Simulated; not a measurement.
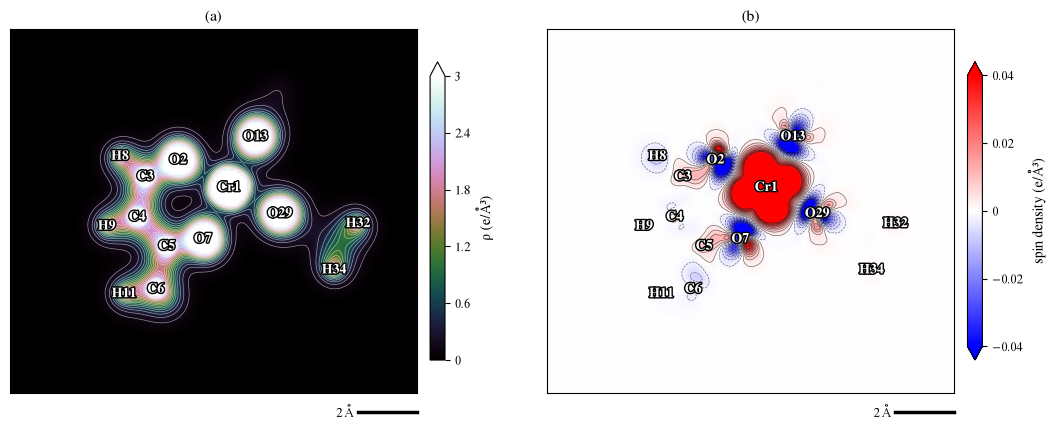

C12H15CrO6 (quartet). (a) total electron density; (b) spin density (α minus β) on the plane of atoms Cr1, O7 and C5.

Geometry: PBE-D4/def2-SVP.

Computed with an electronic-structure code, UKS PBE0-D4/def2-TZVP.

```json
{"atom": "Cr", "x (Å)": "-0.3712", "y (Å)": "-0.3697", "z (Å)": "0.3721"}
{"atom": "O", "x (Å)": "-0.4266", "y (Å)": "-0.3316", "z (Å)": "2.3347"}
{"atom": "C", "x (Å)": "0.5963", "y (Å)": "-0.3403", "z (Å)": "3.0964"}
{"atom": "C", "x (Å)": "1.9486", "y (Å)": "-0.3510", "z (Å)": "2.7175"}
{"atom": "C", "x (Å)": "2.3780", "y (Å)": "-0.3545", "z (Å)": "1.3679"}
{"atom": "C", "x (Å)": "3.8528", "y (Å)": "-0.3485", "z (Å)": "1.0402"}
{"atom": "O", "x (Å)": "1.5927", "y (Å)": "-0.3616", "z (Å)": "0.3578"}
{"atom": "H", "x (Å)": "0.3728", "y (Å)": "-0.3339", "z (Å)": "4.1898"}
{"atom": "H", "x (Å)": "2.7041", "y (Å)": "-0.3514", "z (Å)": "3.5148"}
{"atom": "H", "x (Å)": "4.0952", "y (Å)": "-1.2403", "z (Å)": "0.4264"}
{"atom": "H", "x (Å)": "4.4902", "y (Å)": "-0.3397", "z (Å)": "1.9432"}
{"atom": "H", "x (Å)": "4.0848", "y (Å)": "0.5387", "z (Å)": "0.4160"}
{"atom": "O", "x (Å)": "-2.3337", "y (Å)": "-0.4294", "z (Å)": "0.3382"}
{"atom": "C", "x (Å)": "-3.0978", "y (Å)": "0.5917", "z (Å)": "0.3445"}
{"atom": "C", "x (Å)": "-2.7221", "y (Å)": "1.9450", "z (Å)": "0.3491"}
{"atom": "C", "x (Å)": "-1.3734", "y (Å)": "2.3774", "z (Å)": "0.3535"}
{"atom": "C", "x (Å)": "-1.0492", "y (Å)": "3.8530", "z (Å)": "0.3489"}
{"atom": "O", "x (Å)": "-0.3616", "y (Å)": "1.5944", "z (Å)": "0.3625"}
{"atom": "H", "x (Å)": "-4.1906", "y (Å)": "0.3656", "z (Å)": "0.3480"}
{"atom": "H", "x (Å)": "-3.5211", "y (Å)": "2.6987", "z (Å)": "0.3491"}
{"atom": "H", "x (Å)": "-0.4624", "y (Å)": "4.1022", "z (Å)": "1.2570"}
{"atom": "H", "x (Å)": "-1.9530", "y (Å)": "4.4880", "z (Å)": "0.3115"}
{"atom": "H", "x (Å)": "-0.3998", "y (Å)": "4.0815", "z (Å)": "-0.5209"}
{"atom": "O", "x (Å)": "-0.3325", "y (Å)": "-2.3319", "z (Å)": "0.4344"}
{"atom": "C", "x (Å)": "-0.3389", "y (Å)": "-3.0973", "z (Å)": "-0.5857"}
{"atom": "C", "x (Å)": "-0.3480", "y (Å)": "-2.7233", "z (Å)": "-1.9394"}
{"atom": "C", "x (Å)": "-0.3573", "y (Å)": "-1.3752", "z (Å)": "-2.3736"}
{"atom": "C", "x (Å)": "-0.3556", "y (Å)": "-1.0531", "z (Å)": "-3.8497"}
{"atom": "O", "x (Å)": "-0.3677", "y (Å)": "-0.3623", "z (Å)": "-1.5921"}
{"atom": "H", "x (Å)": "-0.3381", "y (Å)": "-4.1898", "z (Å)": "-0.3581"}
{"atom": "H", "x (Å)": "-0.3475", "y (Å)": "-3.5233", "z (Å)": "-2.6920"}
{"atom": "H", "x (Å)": "-1.2566", "y (Å)": "-0.4540", "z (Å)": "-4.0952"}
{"atom": "H", "x (Å)": "-0.3328", "y (Å)": "-1.9581", "z (Å)": "-4.4836"}
{"atom": "H", "x (Å)": "0.5221", "y (Å)": "-0.4161", "z (Å)": "-4.0832"}
```

Q: Interpret the plot.

A: The plane passes through Cr, O, C and H nuclei.
C–O (1.28 Å): ρ is about 2.9 e/Å³ halfway.
C–C (1.40 Å): ρ at the midpoint is about 2.1 e/Å³.
Cr–O (1.96 Å): ρ is about 0.6 e/Å³ halfway.
C–H (1.12 Å): ρ is about 2 e/Å³ halfway.
C–C (1.51 Å): ρ at the midpoint is about 1.7 e/Å³.
The unpaired spin (3 electrons) lies mostly on Cr1 (about 2.8), in electrons by Hirshfeld's partition.

Time and hardware: the PBE0-D4/def2-TZVP single point behind this (34 atoms in its input) took 6 s (wall time) on one NVIDIA H100 GPU, with 2 threads of AMD EPYC 7R13. Launch command: `dft run in.yaml --threads 2 --pin off --events-out ev --progress --plain --max-ram 22528MiB --backend cuda --devices 0, --max-vram 18GiB`. The host and GPU were shared with other jobs. The program was a development build.
